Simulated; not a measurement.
Consider C2H9AlO.

Input file:

```
crystal:
  periodic: [false, false, false]
  atoms:
    - {symbol: Al, position_ang: [-0.942571, -0.281012, 0.876731]}
    - {symbol: O, position_ang: [0.531904, 0.780087, 0.461761]}
    - {symbol: C, position_ang: [0.529525, 1.867576, -0.443184]}
    - {symbol: H, position_ang: [-1.025415, -0.701404, 2.400839]}
    - {symbol: H, position_ang: [-2.210090, 0.175417, 0.033369]}
    - {symbol: H, position_ang: [0.617918, -0.319630, -0.009956]}
    - {symbol: C, position_ang: [0.204237, -1.712166, -0.205149]}
    - {symbol: H, position_ang: [1.558449, 2.153258, -0.671030]}
    - {symbol: H, position_ang: [0.020686, 2.719625, 0.012602]}
    - {symbol: H, position_ang: [0.011387, 1.614954, -1.374605]}
    - {symbol: H, position_ang: [0.981176, -2.264008, 0.326649]}
    - {symbol: H, position_ang: [-0.709403, -2.325610, -0.133132]}
    - {symbol: H, position_ang: [0.432197, -1.707188, -1.274894]}
basis:
  gaussian: {orbitals: def2-TZVPP}
hamiltonian: {xc: pbe0, dispersion: d4}
output: {orbitals: {seedname: orbitals}}
```

Launched as:

```sh
dft run in.yaml --threads 4 --pin off --events-out ev --progress --plain --max-ram 9574MiB
```

A transition-state structure; geometry: PBE0-D4/def2-TZVP.

All numbers below come from RKS PBE0-D4/def2-TZVPP.

**What can the converged electron density and electron localisation function tell about the bonding?**

Al–O (1.86 Å): ρ is about 0.62 e/Å³ halfway; the ELF peaks at about 0.90 in the valence shell of O, 0.6 Å from its nucleus, and is about 0.50 at the midpoint.
C–Al (2.13 Å): ρ at the midpoint is about 0.5 e/Å³; the ELF peaks at about 0.90 between the atoms: a polar covalent bond.
C–H (1.10 Å): the density is about 1.9 e/Å³ at the midpoint; the ELF climbs to about 1 towards the hydrogen, as it does in any bond to H (an ordinary covalent bond to hydrogen).
O–H (1.20 Å): ρ is about 2.3 e/Å³ halfway; the ELF climbs to about 0.90 towards the hydrogen.

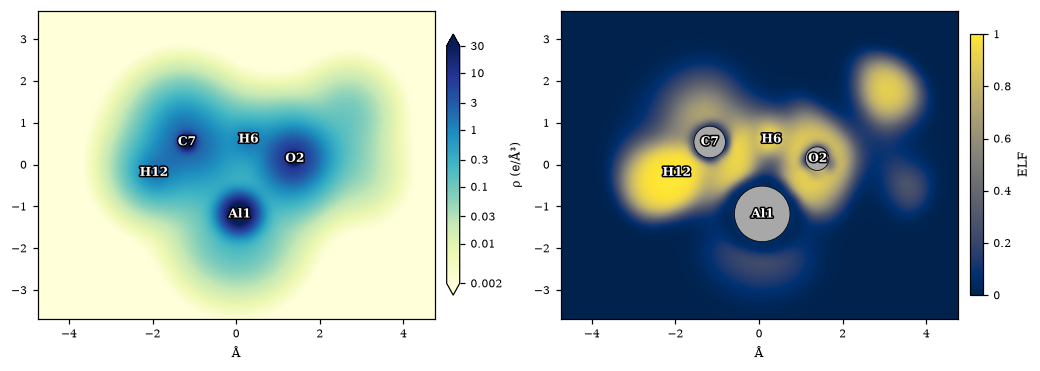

Computed electron density and electron localisation function on the plane of atoms O2, Al1 and C7, in this order. Grey discs cover the atomic cores in the ELF map. 

Run time: a run of the PBE0-D4/def2-TZVPP calculation behind this (13 atoms in its input) took 4.3 s on 4 threads of Arm Neoverse N1. The host was shared, and the program was a development build.
